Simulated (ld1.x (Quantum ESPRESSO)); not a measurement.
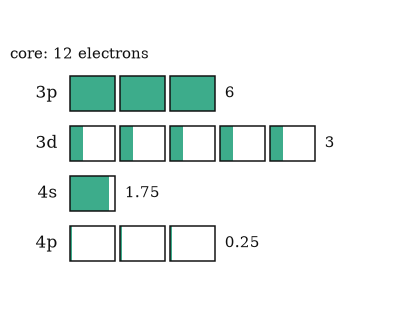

*The valence shells of the reference configuration: a box for each of the 2l + 1 orbitals, shaded by the share of the shell that is filled, with the electron count at the right.*

## Pseudopotential generation for V

Vanadium (V, Z = 23), core [Ne] 3s2, reference valence 3p6 3d3 4s1.75 4p0.25, valence charge 11. Level asked for: ultrasoft potential, PBE, scalar-relativistic, made with ld1.x (Quantum ESPRESSO) 7.5.

### The input
```
 &input
   title='V', zed=23., rel=1, dft='PBE', iswitch=3,
   config='[Ar] 3d3 4s1.75 4p0.25',
   nld=3, rlderiv=3.15, eminld=-5.0, emaxld=5.0, deld=0.02
 /
 &inputp
   pseudotype=3, tm=.true., lloc=-2, rcloc=2.00,
   nlcc=.false.,
   file_pseudopw='V.UPF', file_wfcaegen='ae.wfc', file_wfcncgen='nc.wfc', file_beta='beta', file_chi='chi', file_wfcusgen='us.wfc'
 /
6
4S  1  0   1.75   0.00  2.10  2.90  0.0
4S  1  0   0.00   0.75  2.10  2.90  0.0
3P  2  1   6.00   0.00  1.40  1.65  0.0
4P  3  1   0.25   0.00  1.40  1.65  0.0
3D  3  2   3.00   0.00  2.05  2.25  0.0
3D  3  2   0.00   0.65  2.05  2.25  0.0
 &test
   configts(1)='3p6 3d3 4s1.75 4p0.25'
 /
```

Hardware: 1 CPU thread, shared host.

Launched with:
```bash
ld1.x < V.in > V.out
```

### Log
```
     Program LD1 v.7.5
     --------------------------- All-electron run ----------------------------

     V
     scalar relativistic calculation

     atomic number is 23.00
     dft =PBE   lsd =0 sic =0 latt =0  beta=0.20 tr2=1.0E-14
     Exchange-correlation= PBE
                           (   1   4   3   4   0   0   0)
     mesh =1181 r(mesh) = 100.93793 a.u. xmin = -7.00 dx = 0.01250
     1 Ry =  13.60569312 eV, c = 137.03599908

     n l     nl                  e(Ry)          e(Ha)          e(eV)
     1 0     1S 1( 2.00)      -394.3239      -197.1619     -5365.0498
     2 0     2S 1( 2.00)       -44.3196       -22.1598      -602.9988
     2 1     2P 1( 6.00)       -37.0079       -18.5039      -503.5181
     3 0     3S 1( 2.00)        -5.1896        -2.5948       -70.6080
     3 1     3P 1( 6.00)        -3.2644        -1.6322       -44.4145
     3 2     3D 1( 3.00)        -0.4054        -0.2027        -5.5163
     4 0     4S 1( 1.75)        -0.3621        -0.1811        -4.9273
     4 1     4P 1( 0.25)        -0.1195        -0.0597        -1.6253

     final scf error:  3.2E-15 reached in  29 iterations

     Etot =   -1897.952568 Ry,    -948.976284 Ha,  -25822.960201 eV

     Ekin =    1915.537197 Ry,     957.768599 Ha,   26062.211271 eV
     Encl =   -4516.737371 Ry,   -2258.368686 Ha,  -61453.342589 eV
     Eh   =     793.448718 Ry,     396.724359 Ha,   10795.419765 eV
     Exc  =     -90.201112 Ry,     -45.100556 Ha,   -1227.248649 eV

     normalization and overlap integrals

     s(1S/1S) =  1.000000  <r> =   0.0664  <r2> =    0.0059  r(max) =   0.0435
     s(2S/2S) =  1.000000  <r> =   0.3082  <r2> =    0.1123  r(max) =   0.2565
     s(2P/2P) =  1.000000  <r> =   0.2741  <r2> =    0.0926  r(max) =   0.2074
     s(3S/3S) =  1.000000  <r> =   0.9485  <r2> =    1.0381  r(max) =   0.8204
     s(3P/3P) =  1.000000  <r> =   1.0165  <r2> =    1.2185  r(max) =   0.8411
     s(3D/3D) =  1.000000  <r> =   1.4406  <r2> =    2.8118  r(max) =   0.8954
     s(4S/4S) =  1.000000  <r> =   3.3299  <r2> =   12.8251  r(max) =   2.7580
     s(4P/4P) =  1.000000  <r> =   4.6824  <r2> =   26.0493  r(max) =   3.6310

     ------------------------ End of All-electron run ------------------------

     --------------------- Generating US pseudopotential ---------------------

      Generating local potential from pseudized AE potential:
      Matching radius rcloc =   2.0000
      Enforcing V''(0)=0 (lloc=-2)

      Local pseudo, rcloc= 1.993 Estimated cut-off energy=     8.12 Ry

      Wfc   4S  rcut= 2.095  Using Troullier-Martins method
      Wfc-us  4S rcutus= 2.899  Estimated cut-off energy=     5.37 Ry

      Wfc   4S  rcut= 2.095  Using Troullier-Martins method
      Wfc-us  4S rcutus= 2.899  Estimated cut-off energy=     7.94 Ry

      Wfc   3P  rcut= 1.404  Using Troullier-Martins method
      Wfc-us  3P rcutus= 1.632  Estimated cut-off energy=    31.53 Ry

      Wfc   4P  rcut= 1.404  Using Troullier-Martins method
      Wfc-us  4P rcutus= 1.632  Estimated cut-off energy=    58.58 Ry

      Wfc   3D  rcut= 2.043  Using Troullier-Martins method
      Wfc-us  3D rcutus= 2.258  Estimated cut-off energy=    22.91 Ry

      Wfc   3D  rcut= 2.043  Using Troullier-Martins method
      Wfc-us  3D rcutus= 2.258  Estimated cut-off energy=    41.56 Ry

     ------------------- End of pseudopotential generation -------------------

     --------------------------- All-electron run ----------------------------

     V
     scalar relativistic calculation

     atomic number is 23.00
     dft =PBE   lsd =0 sic =0 latt =0  beta=0.20 tr2=1.0E-14
     Exchange-correlation= PBE
                           (   1   4   3   4   0   0   0)
     mesh =1181 r(mesh) = 100.93793 a.u. xmin = -7.00 dx = 0.01250
     1 Ry =  13.60569312 eV, c = 137.03599908

     n l     nl                  e(Ry)          e(Ha)          e(eV)
     1 0     1S 1( 2.00)      -394.3239      -197.1619     -5365.0498
     2 0     2S 1( 2.00)       -44.3196       -22.1598      -602.9988
     2 1     2P 1( 6.00)       -37.0079       -18.5039      -503.5181
     3 0     3S 1( 2.00)        -5.1896        -2.5948       -70.6080
     3 1     3P 1( 6.00)        -3.2644        -1.6322       -44.4145
     3 2     3D 1( 3.00)        -0.4054        -0.2027        -5.5163
     4 0     4S 1( 1.75)        -0.3621        -0.1811        -4.9273
     4 1     4P 1( 0.25)        -0.1195        -0.0597        -1.6253

     final scf error:  3.2E-15 reached in  29 iterations

     Etot =   -1897.952568 Ry,    -948.976284 Ha,  -25822.960201 eV

     Ekin =    1915.537197 Ry,     957.768599 Ha,   26062.211271 eV
     Encl =   -4516.737371 Ry,   -2258.368686 Ha,  -61453.342589 eV
     Eh   =     793.448718 Ry,     396.724359 Ha,   10795.419765 eV
     Exc  =     -90.201112 Ry,     -45.100556 Ha,   -1227.248649 eV

     normalization and overlap integrals

     s(1S/1S) =  1.000000  <r> =   0.0664  <r2> =    0.0059  r(max) =   0.0435
     s(2S/2S) =  1.000000  <r> =   0.3082  <r2> =    0.1123  r(max) =   0.2565
     s(2P/2P) =  1.000000  <r> =   0.2741  <r2> =    0.0926  r(max) =   0.2074
     s(3S/3S) =  1.000000  <r> =   0.9485  <r2> =    1.0381  r(max) =   0.8204
     s(3P/3P) =  1.000000  <r> =   1.0165  <r2> =    1.2185  r(max) =   0.8411
     s(3D/3D) =  1.000000  <r> =   1.4406  <r2> =    2.8118  r(max) =   0.8954
     s(4S/4S) =  1.000000  <r> =   3.3299  <r2> =   12.8251  r(max) =   2.7580
     s(4P/4P) =  1.000000  <r> =   4.6824  <r2> =   26.0493  r(max) =   3.6310

     ------------------------ End of All-electron run ------------------------

     Computing logarithmic derivative in   3.14488
     Message from routine run_pseudo:
     Warning: convergence not achieved
     Computing logarithmic derivative in   3.14488
     Computing the partial wave expansion
     R is outside the sphere for l=    0 j= 0.00
     R is outside the sphere for l=    0 j= 0.00
     R is outside the sphere for l=    1 j= 0.00
     R is outside the sphere for l=    1 j= 0.00
     R is outside the sphere for l=    2 j= 0.00
     R is outside the sphere for l=    2 j= 0.00

     ---------------------- Testing the pseudopotential ----------------------

     V
     scalar relativistic calculation

     atomic number is 23.00   valence charge is 11.00
     dft =PBE   lsd =0 sic =0 latt =0  beta=0.20 tr2=1.0E-14
     mesh =1181 r(mesh) = 100.93793 xmin = -7.00 dx = 0.01250

     n l     nl             e AE (Ry)        e PS (Ry)    De AE-PS (Ry)
     2 1     3P   1( 6.00)       -3.26441       -3.27517        0.01076  !
     3 2     3D   1( 3.00)       -0.40544       -0.41599        0.01056  !
     1 0     4S   1( 1.75)       -0.36215       -0.36986        0.00771  !
     3 1     4P   1( 0.25)       -0.11946       -0.09024       -0.02922  !

     eps = 1.1E-09  iter =201

     Etot =   -1897.952568 Ry,    -948.976284 Ha,  -25822.960201 eV
     Etotps =   -94.441918 Ry,     -47.220959 Ha,   -1284.947758 eV

     Ekin =      27.213745 Ry,      13.606873 Ha,     370.261866 eV
     Encl =    -168.466620 Ry,     -84.233310 Ha,   -2292.105136 eV
     Ehrt =      76.559859 Ry,      38.279930 Ha,    1041.649950 eV
     Ecxc =     -12.407530 Ry,      -6.203765 Ha,    -168.813048 eV
     Epseu=     -17.341372 Ry,      -8.670686 Ha,    -235.941389 eV

     ---------------------- End of pseudopotential test ----------------------
```

### Outcome

```
 quantity          value
  outcome  not converged
wall time         0.88 s
```

### What went wrong

The pseudo-atom did not reach self-consistency.
